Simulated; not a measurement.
The No³⁺ ion in the configuration [Rn] 5f12.5 7p0.5 (5f: 7 up, 5.5 down, 7p: 0.5 up, 0 down). Theory: scalar-relativistic Kohn-Sham, PBE, spin-polarised, spherical densities, point nucleus (computed with the in-house radial solver).

```
Z 102
configuration [Rn] 5f12.5 7p0.5 7s0 6d0
relativity scalar-relativistic
functional pbe,pbe
spin polarised
nucleus point
c 137.035999084
```

Launched within a batch that task.json describes:
```bash
python run_ks.py task.json out
```

Wanted: the radial spin density.

The curve integrates to 2 unpaired electrons, held by 5f (+1.5) and 7p (+0.5). Its largest value, 1.85 electrons/bohr, lies near r = 0.79 bohr. Regions of the opposite sign are negligible.

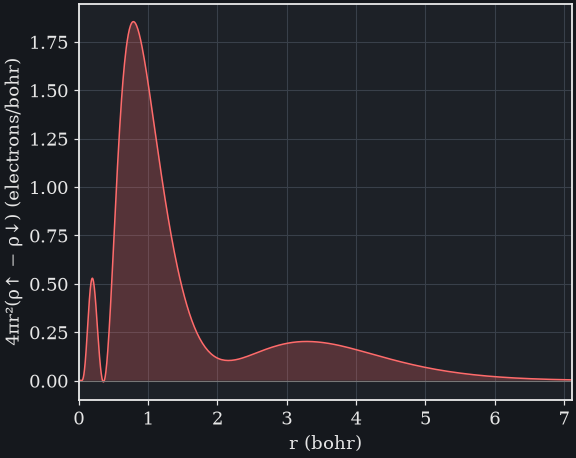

Time and hardware: the run behind this took 0.54 s of wall time on one thread (processor not recorded).
